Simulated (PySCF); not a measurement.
# Atomic calculation, with input and output: Cr⁺

- system: Cr⁺, configuration 1s2 2s2 2p6 3s2 3p6 3d5, multiplicity 6.
- method: unrestricted TPSSh, x2c-QZVPPall, spin-free X2C-1e, Gaussian nucleus (PySCF)

### Key numbers

- outcome: converged
- total energy: −1050.5537 hartree
- ⟨S²⟩: 8.750
- SCF iterations: 6
- hardware: 1 CPU thread, shared host
- CPU time: 4.4 s (integrals apart)

### Input file
```python
from pyscf import gto, scf, dft, mp, cc
import basis_set_exchange as bse
mol = gto.M(atom="Cr 0 0 0", charge=1, spin=5, symmetry="D2h",
            basis=gto.basis.parse(bse.get_basis("x2c-QZVPPall", elements=["Cr"], fmt="nwchem")),
            nucmod="G")
mf = dft.UKS(mol, xc="TPSSH").sfx2c1e()
mf.irrep_nelec = {'Ag': (5, 3), 'B1g': (1, 0), 'B2g': (1, 0), 'B3g': (1, 0), 'B1u': (2, 2), 'B2u': (2, 2), 'B3u': (2, 2)}
mf.kernel()
```

The script is an equivalent of what the driver set up; the driver started from orbitals of its own, so the log can be shorter than this script's would be, and it computed the properties (radii, ⟨L²⟩, response) afterwards. It held the occupations shell by shell, which the script's counts by irreducible representation don't always enforce.

### Log (extracts)
```
damping factor = 0
level_shift factor = 0
DIIS = <class 'pyscf.scf.diis.CDIIS'>
diis_start_cycle = 1
diis_space = 10
diis_damp = 0
SCF conv_tol = 1e-09
SCF conv_tol_grad = None
number electrons alpha = 14  beta = 9
XC functionals = TPSSH
    V. N. Staroverov, G. E. Scuseria, J. Tao, and J. P. Perdew.,  J. Chem. Phys. 119, 12129 (2003)
cycle= 1 E= -1050.55209357354  delta_E= -0.00804  |g|= 0.0717  |ddm|= 0.117
cycle= 2 E= -1050.54985570045  delta_E= 0.00224  |g|= 0.125  |ddm|= 0.0885
cycle= 3 E= -1050.55367222155  delta_E= -0.00382  |g|= 0.00832  |ddm|= 0.0524
cycle= 4 E= -1050.55369226331  delta_E= -2e-05  |g|= 0.000307  |ddm|= 0.00361
cycle= 5 E= -1050.55369229169  delta_E= -2.84e-08  |g|= 2.8e-05  |ddm|= 0.000154
cycle= 6 E= -1050.55369229192  delta_E= -2.23e-10  |g|= 1.28e-07  |ddm|= 1.31e-05
converged SCF energy = -1050.55369229192  <S^2> = 8.7501041  2S+1 = 6.0000347
```

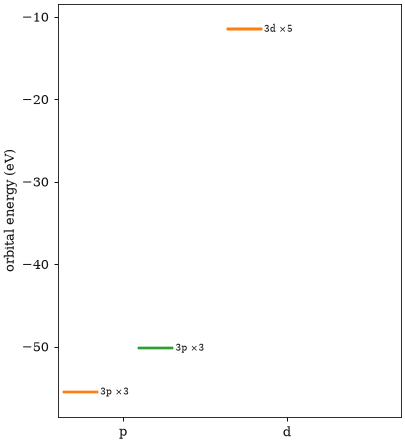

Orbital energies of the mean field, from the top down to −55.5 eV, by angular momentum, α spin at the left of each column and β at the right; ×n counts the orbitals under one label. The highest filled orbital is 3d α at −11.5 eV, the lowest empty one s α at −9.64 eV.
